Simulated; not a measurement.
# Nudged elastic band, with input and output: AlBH5O2F (part 1 of 2)

The run: nudged elastic band of AlBH5O2F. Method and program: RHF/6-31G*.

The run did not end well. It belongs to a series of runs on one base structure; here: band between the two ends.

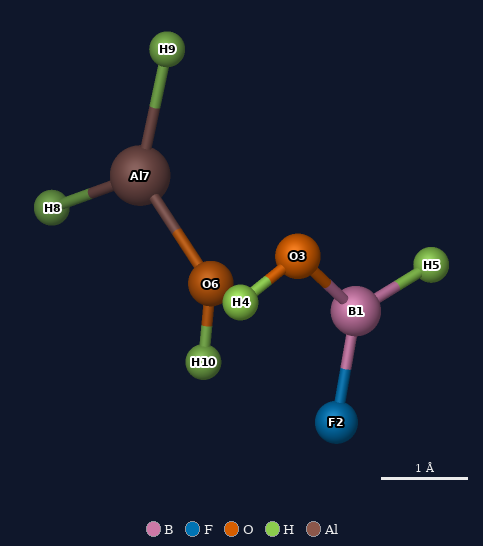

Figure 1. The input geometry (ball-and-stick view, seen at a tilt; atoms are numbered from 1 in the order of the input). Sticks mark near contacts. Bond lengths as drawn: Al–H 1.57 to 1.58 Å, Al–O 1.71 Å, B–F 1.33 Å, B–H 1.18 Å, B–O 1.34 Å and H–O 0.95 Å.

### What the run reported

```tsv
quantity	value
outcome	not converged
highest image above the start (band not converged)	1.010 eV
highest image above the end	1.031 eV
hardware	1 thread of Arm Neoverse V1, 24 GiB of memory available, shared host
wall time	15 min
peak memory	0.18 GiB
```

The run did not converge: “NEB band did not converge after 60 iterations: max|band force component| = 5.48e-2 eV/Å (threshold 3.0e-2); raise `neb.max_iterations` in a new run, which can start from the last band evaluated (`neb.initial_path`, with `crystal.atoms` and `neb.final_atoms` set to its first and last images), add images, or start from endpoints closer to local minima …” Its last values aren't those of a finished run.

### Input file
```yaml
crystal:
  periodic: [false, false, false]
  atoms:
    - { symbol: B, position_ang: [-0.118583, -0.123902, -0.518236] }
    - { symbol: F, position_ang: [-0.520711, -1.159884, 0.21655] }
    - { symbol: O, position_ang: [1.147692, -0.087982, -0.965655] }
    - { symbol: H, position_ang: [1.681249, -0.791995, -0.621113] }
    - { symbol: H, position_ang: [-0.905399, 0.679874, -0.8784] }
    - { symbol: O, position_ang: [0.220774, 1.036229, 1.812132] }
    - { symbol: Al, position_ang: [0.869113, 2.477062, 2.454242] }
    - { symbol: H, position_ang: [0.9065, 2.656612, 4.026981] }
    - { symbol: H, position_ang: [1.400748, 3.547197, 1.430724] }
    - { symbol: H, position_ang: [-0.160583, 0.34719, 2.335674] }
basis:
  gaussian: { orbitals: "6-31G*" }
hamiltonian:
  xc: hf
neb:
  order_check: false
  images: 9
  f_tol: 0.03
  max_iterations: 60
  final_atoms:
    - { symbol: B, position_ang: [0.49383721, 0.24581259, 0.15313045] }
    - { symbol: F, position_ang: [-2.44283743, -0.52933388, 1.74326856] }
    - { symbol: O, position_ang: [1.70981078, 0.96298903, -0.00375854] }
    - { symbol: H, position_ang: [2.33045663, 0.80936259, -0.70236564] }
    - { symbol: H, position_ang: [0.17127119, -0.60881213, -0.59725108] }
    - { symbol: O, position_ang: [-0.10782877, 0.72391993, 1.2256155] }
    - { symbol: Al, position_ang: [1.13370838, 1.97188254, 1.6784426] }
    - { symbol: H, position_ang: [2.10663055, 1.58144892, 2.85698679] }
    - { symbol: H, position_ang: [0.79408175, 3.45982796, 1.28025535] }
    - { symbol: H, position_ang: [-1.66833029, -0.03669654, 1.65857502] }
  initial_path:
    images:
      - { positions_ang: [[-0.118583, -0.123902, -0.518236], [-0.520711, -1.159884, 0.21655], [1.147692, -0.087982, -0.965655], [1.681249, -0.791995, -0.621113], [-0.905399, 0.679874, -0.8784], [0.220774, 1.036229, 1.812132], [0.869113, 2.477062, 2.454242], [0.9065, 2.656612, 4.026981], [1.400748, 3.547197, 1.430724], [-0.160583, 0.34719, 2.335674]] }
      - { positions_ang: [[-0.09213844, -0.09775406, -0.41713607], [-0.44988681, -0.91037595, 0.5023483], [1.17747881, -0.10084792, -0.88762845], [1.64653833, -0.86085216, -0.62901479], [-0.91245202, 0.56061086, -0.84659998], [0.21757696, 1.1561151, 1.54403903], [0.83849281, 2.41475307, 2.38184814], [0.92122652, 2.34738463, 3.86372193], [1.30055519, 3.57474029, 1.62341816], [-0.12659136, 0.49662714, 2.15790272]] }
      - { positions_ang: [[-0.06569389, -0.07160613, -0.31603615], [-0.37906262, -0.66086789, 0.78814661], [1.20726562, -0.11371385, -0.80960189], [1.61182765, -0.92970932, -0.63691658], [-0.91950503, 0.44134773, -0.81479995], [0.21437992, 1.27600119, 1.27594607], [0.80787263, 2.35244415, 2.30945428], [0.93595305, 2.03815726, 3.70046285], [1.20036238, 3.60228358, 1.81611232], [-0.09259971, 0.64606428, 1.98013145]] }
      - { positions_ang: [[-0.03924933, -0.04545819, -0.21493622], [-0.30823843, -0.41135984, 1.07394491], [1.23705243, -0.12657977, -0.73157534], [1.57711698, -0.99856648, -0.64481837], [-0.92655805, 0.32208459, -0.78299993], [0.21118288, 1.39588729, 1.0078531], [0.77725244, 2.29013522, 2.23706042], [0.95067957, 1.72892989, 3.53720378], [1.10016957, 3.62982687, 2.00880647], [-0.05860807, 0.79550142, 1.80236017]] }
      - { positions_ang: [[-0.01280477, -0.01931026, -0.11383629], [-0.23741425, -0.16185178, 1.35974322], [1.26683925, -0.1394457, -0.65354879], [1.5424063, -1.06742363, -0.65272015], [-0.93361106, 0.20282146, -0.75119991], [0.20798584, 1.51577338, 0.73976014], [0.74663225, 2.2278263, 2.16466656], [0.9654061, 1.41970252, 3.3739447], [0.99997676, 3.65737016, 2.20150063], [-0.02461642, 0.94493856, 1.6245889]] }
      - { positions_ang: [[0.01363978, 0.00683768, -0.01273637], [-0.16659006, 0.08765627, 1.64554152], [1.29662606, -0.15231162, -0.57552224], [1.50769563, -1.13628079, -0.66062194], [-0.94066408, 0.08355832, -0.71939988], [0.20478881, 1.63565948, 0.47166717], [0.71601207, 2.16551737, 2.0922727], [0.98013262, 1.11047515, 3.21068563], [0.89978395, 3.68491345, 2.39419479], [0.00937522, 1.0943757, 1.44681762]] }
      - { positions_ang: [[0.10967927, 0.05463266, 0.020437], [-0.62183953, -0.03574176, 1.66508693], [1.379263, 0.07074851, -0.4611695], [1.67224783, -0.74715212, -0.66897068], [-0.71827702, -0.05491577, -0.69497012], [0.14226529, 1.45331157, 0.62245683], [0.79955133, 2.12679041, 2.00950668], [1.20543221, 1.2046699, 3.13994586], [0.87864351, 3.63989635, 2.1714069], [-0.32616588, 0.86816125, 1.4891691]] }
      - { positions_ang: [[0.20571875, 0.10242764, 0.05361036], [-1.077089, -0.15913979, 1.68463234], [1.46189995, 0.29380864, -0.34681676], [1.83680003, -0.35802344, -0.67731942], [-0.49588997, -0.19338986, -0.67054036], [0.07974178, 1.27096366, 0.7732465], [0.88309059, 2.08806344, 1.92674066], [1.43073179, 1.29886465, 3.06920609], [0.85750307, 3.59487925, 1.94861901], [-0.66170698, 0.6419468, 1.53152058]] }
      - { positions_ang: [[0.30175824, 0.15022262, 0.08678372], [-1.53233848, -0.28253782, 1.70417774], [1.54453689, 0.51686877, -0.23246402], [2.00135223, 0.03110523, -0.68566816], [-0.27350292, -0.33186395, -0.6461106], [0.01721826, 1.08861575, 0.92403617], [0.96662985, 2.04933647, 1.84397464], [1.65603138, 1.39305941, 2.99846633], [0.83636263, 3.54986216, 1.72583112], [-0.99724809, 0.41573236, 1.57387206]] }
      - { positions_ang: [[0.39779772, 0.1980176, 0.11995709], [-1.98758795, -0.40593585, 1.72372315], [1.62717384, 0.7399289, -0.11811128], [2.16590443, 0.42023391, -0.6940169], [-0.05111586, -0.47033804, -0.62168084], [-0.04530525, 0.90626784, 1.07482583], [1.05016912, 2.01060951, 1.76120862], [1.88133097, 1.48725416, 2.92772656], [0.81522219, 3.50484506, 1.50304324], [-1.33278919, 0.18951791, 1.61622354]] }
      - { positions_ang: [[0.49383721, 0.24581259, 0.15313045], [-2.44283743, -0.52933388, 1.74326856], [1.70981078, 0.96298903, -0.00375854], [2.33045663, 0.80936259, -0.70236564], [0.17127119, -0.60881213, -0.59725108], [-0.10782877, 0.72391993, 1.2256155], [1.13370838, 1.97188254, 1.6784426], [2.10663055, 1.58144892, 2.85698679], [0.79408175, 3.45982796, 1.28025535], [-1.66833029, -0.03669654, 1.65857502]] }
```

Command:
```bash
dft run input.yaml --threads 1 --pin off --max-ram 2048MiB --backend cpu --events-out ev --progress --plain --runs-dir out
```

### The program's output
```
Engine: dft, aarch64-unknown-linux-gnu
Functional definition: HF
  exchange = exact_x
  correlation = 0
912 factors; integrals over basis functions are off by at most 5.9e-4 eV
mean field evaluation 1: about -14112.8736 eV, gradient 4.9e1 eV
mean field evaluation 2: about -14112.9352 eV, gradient 4.9e1 eV
mean field evaluation 4: about -14117.4214 eV, gradient 3.2e0 eV
mean field evaluation 8: about -14117.4602 eV, gradient 1.4e-4 eV
mean field -14117.46015303 eV, -518.8070914657 hartree, gradient 1.7e-5 eV, S^2 0.000000; 0 other end points of the search recorded, 0 dependent functions left out
the calculation of the forces begins
reference -14117.46015303 eV, -518.8070914657 hartree; 24, 24 occupied and 65, 65 virtual orbitals, 912 factors
912 factors; integrals over basis functions are off by at most 6.7e-4 eV
mean field evaluation 16: about -14117.4757 eV, gradient 1.2e0 eV
mean field -14117.48175208 eV, -518.8078852161 hartree, gradient 2.7e-5 eV, S^2 0.000000; 0 other end points of the search recorded, 0 dependent functions left out
[... from here on the field's lines of each further geometry are left out, up to the last ...]
NEB iter   1: max|band force component| = 1.122e1 eV/Å  barrier→ = 6.9087 eV  barrier← = 6.9303 eV  Δτ_max = 0.2000 Å  (360 SCF iters)
NEB iter   2: max|band force component| = 3.062e0 eV/Å  barrier→ = 3.8231 eV  barrier← = 3.8447 eV  Δτ_max = 0.1988 Å  (278 SCF iters)
NEB iter   3: max|band force component| = 2.080e0 eV/Å  barrier→ = 2.6754 eV  barrier← = 2.6970 eV  Δτ_max = 0.1980 Å  (284 SCF iters)
NEB iter   4: max|band force component| = 2.451e0 eV/Å  barrier→ = 2.0459 eV  barrier← = 2.0675 eV  Δτ_max = 0.1006 Å  (275 SCF iters)
NEB iter   5: max|band force component| = 2.113e0 eV/Å  barrier→ = 1.7766 eV  barrier← = 1.7982 eV  Δτ_max = 0.1009 Å  (283 SCF iters)
NEB iter   6: max|band force component| = 1.288e0 eV/Å  barrier→ = 1.5565 eV  barrier← = 1.5781 eV  Δτ_max = 0.1002 Å  (281 SCF iters)
NEB iter   7: max|band force component| = 1.015e0 eV/Å  barrier→ = 1.2397 eV  barrier← = 1.2613 eV  Δτ_max = 0.1000 Å  (283 SCF iters)
NEB iter   8: max|band force component| = 1.244e0 eV/Å  barrier→ = 0.8780 eV  barrier← = 0.8996 eV  Δτ_max = 0.1009 Å  (283 SCF iters)
NEB iter   9: max|band force component| = 1.028e0 eV/Å  barrier→ = 0.7074 eV  barrier← = 0.7290 eV  Δτ_max = 0.2000 Å  (281 SCF iters)
NEB iter  10: max|band force component| = 7.032e-1 eV/Å  barrier→ = 0.5245 eV  barrier← = 0.5461 eV  Δτ_max = 0.2000 Å  (282 SCF iters)
NEB iter  11: max|band force component| = 1.396e0 eV/Å  barrier→ = 0.4998 eV  barrier← = 0.5214 eV  Δτ_max = 0.1004 Å  (277 SCF iters)
NEB iter  12: max|band force component| = 9.967e-1 eV/Å  barrier→ = 0.4311 eV  barrier← = 0.4527 eV  Δτ_max = 0.1021 Å  (280 SCF iters)
NEB iter  13: max|band force component| = 7.643e-1 eV/Å  barrier→ = 0.4422 eV  barrier← = 0.4638 eV  Δτ_max = 0.1015 Å  (272 SCF iters)
NEB iter  14: max|band force component| = 8.526e-1 eV/Å  barrier→ = 0.5192 eV  barrier← = 0.5408 eV  Δτ_max = 0.1014 Å  (271 SCF iters)
NEB iter  15: max|band force component| = 7.268e-1 eV/Å  barrier→ = 0.5914 eV  barrier← = 0.6130 eV  Δτ_max = 0.1008 Å  (270 SCF iters)
NEB iter  16: max|band force component| = 7.381e-1 eV/Å  barrier→ = 0.6409 eV  barrier← = 0.6625 eV  Δτ_max = 0.0504 Å  (281 SCF iters)
NEB iter  17: max|band force component| = 6.105e-1 eV/Å  barrier→ = 0.6624 eV  barrier← = 0.6840 eV  Δτ_max = 0.0503 Å  (280 SCF iters)
NEB iter  18: max|band force component| = 5.258e-1 eV/Å  barrier→ = 0.7012 eV  barrier← = 0.7228 eV  Δτ_max = 0.0505 Å  (282 SCF iters)
NEB iter  19: max|band force component| = 5.293e-1 eV/Å  barrier→ = 0.7309 eV  barrier← = 0.7525 eV  Δτ_max = 0.0999 Å  (276 SCF iters)
NEB iter  20: max|band force component| = 5.540e-1 eV/Å  barrier→ = 0.7882 eV  barrier← = 0.8098 eV  Δτ_max = 0.0502 Å  (278 SCF iters)
NEB iter  21: max|band force component| = 8.413e-1 eV/Å  barrier→ = 0.8560 eV  barrier← = 0.8776 eV  CI = image 6  Δτ_max = 0.0500 Å  (284 SCF iters)
NEB iter  22: max|band force component| = 1.249e0 eV/Å  barrier→ = 0.8694 eV  barrier← = 0.8910 eV  CI = image 6  Δτ_max = 0.0250 Å  (270 SCF iters)
NEB iter  23: max|band force component| = 1.348e0 eV/Å  barrier→ = 0.8628 eV  barrier← = 0.8844 eV  CI = image 6  Δτ_max = 0.0499 Å  (281 SCF iters)
NEB iter  24: max|band force component| = 1.339e0 eV/Å  barrier→ = 0.8431 eV  barrier← = 0.8647 eV  CI = image 6  Δτ_max = 0.1023 Å  (262 SCF iters)
NEB iter  25: max|band force component| = 1.563e0 eV/Å  barrier→ = 0.8138 eV  barrier← = 0.8354 eV  CI = image 6  Δτ_max = 0.1985 Å  (271 SCF iters)
NEB iter  26: max|band force component| = 1.408e0 eV/Å  barrier→ = 0.8182 eV  barrier← = 0.8398 eV  CI = image 6  Δτ_max = 0.2000 Å  (266 SCF iters)
NEB iter  27: max|band force component| = 1.005e0 eV/Å  barrier→ = 0.9085 eV  barrier← = 0.9301 eV  CI = image 6  Δτ_max = 0.1982 Å  (279 SCF iters)
NEB iter  28: max|band force component| = 1.644e0 eV/Å  barrier→ = 1.2591 eV  barrier← = 1.2807 eV  CI = image 6  Δτ_max = 0.1013 Å  (282 SCF iters)
NEB iter  29: max|band force component| = 5.816e-1 eV/Å  barrier→ = 1.2012 eV  barrier← = 1.2228 eV  CI = image 6  Δτ_max = 0.1946 Å  (273 SCF iters)
NEB iter  30: max|band force component| = 5.951e-1 eV/Å  barrier→ = 1.1927 eV  barrier← = 1.2143 eV  CI = image 6  Δτ_max = 0.0994 Å  (264 SCF iters)
NEB iter  31: max|band force component| = 4.727e-1 eV/Å  barrier→ = 1.1764 eV  barrier← = 1.1980 eV  CI = image 6  Δτ_max = 0.1008 Å  (268 SCF iters)
NEB iter  32: max|band force component| = 6.029e-1 eV/Å  barrier→ = 1.1593 eV  barrier← = 1.1809 eV  CI = image 6  Δτ_max = 0.0501 Å  (267 SCF iters)
NEB iter  33: max|band force component| = 5.621e-1 eV/Å  barrier→ = 1.1480 eV  barrier← = 1.1696 eV  CI = image 6  Δτ_max = 0.0500 Å  (263 SCF iters)
NEB iter  34: max|band force component| = 3.320e-1 eV/Å  barrier→ = 1.1341 eV  barrier← = 1.1557 eV  CI = image 6  Δτ_max = 0.0501 Å  (253 SCF iters)
NEB iter  35: max|band force component| = 2.303e-1 eV/Å  barrier→ = 1.1213 eV  barrier← = 1.1429 eV  CI = image 6  Δτ_max = 0.0501 Å  (268 SCF iters)
NEB iter  36: max|band force component| = 2.115e-1 eV/Å  barrier→ = 1.1093 eV  barrier← = 1.1309 eV  CI = image 6  Δτ_max = 0.0503 Å  (269 SCF iters)
NEB iter  37: max|band force component| = 2.291e-1 eV/Å  barrier→ = 1.0984 eV  barrier← = 1.1200 eV  CI = image 6  Δτ_max = 0.0251 Å  (273 SCF iters)
NEB iter  38: max|band force component| = 3.074e-1 eV/Å  barrier→ = 1.0933 eV  barrier← = 1.1149 eV  CI = image 6  Δτ_max = 0.0125 Å  (273 SCF iters)
NEB iter  39: max|band force component| = 1.734e-1 eV/Å  barrier→ = 1.0907 eV  barrier← = 1.1123 eV  CI = image 6  Δτ_max = 0.0250 Å  (260 SCF iters)
NEB iter  40: max|band force component| = 1.671e-1 eV/Å  barrier→ = 1.0859 eV  barrier← = 1.1075 eV  CI = image 6  Δτ_max = 0.0250 Å  (261 SCF iters)
NEB iter  41: max|band force component| = 1.576e-1 eV/Å  barrier→ = 1.0812 eV  barrier← = 1.1028 eV  CI = image 6  Δτ_max = 0.0499 Å  (252 SCF iters)
NEB iter  42: max|band force component| = 1.413e-1 eV/Å  barrier→ = 1.0724 eV  barrier← = 1.0940 eV  CI = image 6  Δτ_max = 0.0498 Å  (265 SCF iters)
NEB iter  43: max|band force component| = 1.244e-1 eV/Å  barrier→ = 1.0643 eV  barrier← = 1.0859 eV  CI = image 6  Δτ_max = 0.0506 Å  (265 SCF iters)
NEB iter  44: max|band force component| = 2.672e-1 eV/Å  barrier→ = 1.0566 eV  barrier← = 1.0782 eV  CI = image 6  Δτ_max = 0.0253 Å  (264 SCF iters)
NEB iter  45: max|band force component| = 1.304e-1 eV/Å  barrier→ = 1.0528 eV  barrier← = 1.0744 eV  CI = image 6  Δτ_max = 0.0502 Å  (265 SCF iters)
NEB iter  46: max|band force component| = 7.203e-1 eV/Å  barrier→ = 1.0456 eV  barrier← = 1.0672 eV  CI = image 6  Δτ_max = 0.0251 Å  (253 SCF iters)
NEB iter  47: max|band force component| = 4.009e-1 eV/Å  barrier→ = 1.0419 eV  barrier← = 1.0635 eV  CI = image 6  Δτ_max = 0.0500 Å  (261 SCF iters)
NEB iter  48: max|band force component| = 5.710e-1 eV/Å  barrier→ = 1.0348 eV  barrier← = 1.0564 eV  CI = image 6  Δτ_max = 0.0251 Å  (270 SCF iters)
NEB iter  49: max|band force component| = 1.265e-1 eV/Å  barrier→ = 1.0311 eV  barrier← = 1.0527 eV  CI = image 6  Δτ_max = 0.0507 Å  (264 SCF iters)
NEB iter  50: max|band force component| = 2.350e-1 eV/Å  barrier→ = 1.0240 eV  barrier← = 1.0456 eV  CI = image 6  Δτ_max = 0.0250 Å  (263 SCF iters)
NEB iter  51: max|band force component| = 8.094e-2 eV/Å  barrier→ = 1.0206 eV  barrier← = 1.0422 eV  CI = image 6  Δτ_max = 0.0501 Å  (263 SCF iters)
NEB iter  52: max|band force component| = 4.138e-1 eV/Å  barrier→ = 1.0156 eV  barrier← = 1.0372 eV  CI = image 6  Δτ_max = 0.0250 Å  (262 SCF iters)
NEB iter  53: max|band force component| = 1.461e-1 eV/Å  barrier→ = 1.0132 eV  barrier← = 1.0348 eV  CI = image 6  Δτ_max = 0.0500 Å  (261 SCF iters)
NEB iter  54: max|band force component| = 7.448e-1 eV/Å  barrier→ = 1.0113 eV  barrier← = 1.0329 eV  CI = image 6  Δτ_max = 0.0252 Å  (257 SCF iters)
NEB iter  55: max|band force component| = 2.747e-1 eV/Å  barrier→ = 1.0104 eV  barrier← = 1.0320 eV  CI = image 6  Δτ_max = 0.0508 Å  (265 SCF iters)
NEB iter  56: max|band force component| = 1.372e-1 eV/Å  barrier→ = 1.0101 eV  barrier← = 1.0317 eV  CI = image 6  Δτ_max = 0.1012 Å  (262 SCF iters)
NEB iter  57: max|band force component| = 2.450e-1 eV/Å  barrier→ = 1.0099 eV  barrier← = 1.0315 eV  CI = image 6  Δτ_max = 0.0501 Å  (261 SCF iters)
NEB iter  58: max|band force component| = 3.161e-1 eV/Å  barrier→ = 1.0097 eV  barrier← = 1.0313 eV  CI = image 6  Δτ_max = 0.0250 Å  (246 SCF iters)
NEB iter  59: max|band force component| = 7.374e-2 eV/Å  barrier→ = 1.0097 eV  barrier← = 1.0313 eV  CI = image 6  Δτ_max = 0.0292 Å  (244 SCF iters)
the calculation of the forces begins
reference -14117.44246980 eV, -518.8064416190 hartree; 24, 24 occupied and 65, 65 virtual orbitals, 912 factors
these checks for a lower state are left out or cut short: starts, cluster_reference, orbital_swaps, neighbouring_geometries, increment
912 factors; integrals over basis functions are off by at most 6.4e-4 eV
mean field -14117.46919333 eV, -518.8074236905 hartree, gradient 1.2e-5 eV, S^2 0.000000; 0 other end points of the search recorded, 0 dependent functions left out
the calculation of the forces begins
reference -14117.46919333 eV, -518.8074236905 hartree; 24, 24 occupied and 65, 65 virtual orbitals, 912 factors
NEB iter  60: max|band force component| = 5.480e-2 eV/Å  barrier→ = 1.0097 eV  barrier← = 1.0313 eV  CI = image 6  Δτ_max = 0.0160 Å  (245 SCF iters)
```
